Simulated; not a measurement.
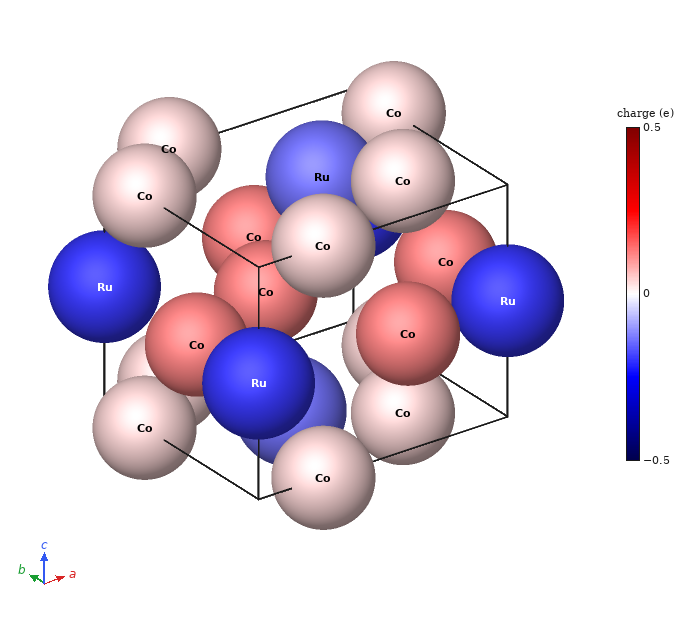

Structure drawing (spheres-only), viewed slightly off an axis. One simulation cell is framed, with atoms on its boundary repeated. The atoms of this Co2Ru cell are coloured by their Bader charge.

Run with DFT, PAW plane waves, PBE and these settings: an energy cutoff of 420 eV, 7×7×10 k-mesh, Fermi-Dirac smearing of 0.1 eV, no spin polarisation (a spin-restricted run, not always the ground state). The pressure of the cell is 78 GPa.

Describe the charge distribution among the elements.

Most positive: Co; most negative: Ru. Charges: about Co 0.0 to +0.1 e; Ru -0.2 to -0.1 e. Little charge moves, as in a metallic or covalent solid.

The model is a generated cell, made by putting these elements into a known structure type (the compound may or may not exist in this form); its atoms and cell weren't optimised. It was run through an electronic-structure code as a DFT input.

At this level of theory the cell isn't at rest (compressed, at 78 GPa and forces up to 5.1 eV/Å), so its distances can differ from those at equilibrium, the more so the softer the solid.

Run time: the run behind this (9 atoms in its input) took 3.9 min of wall time on one thread (processor not recorded). The program was a development build.
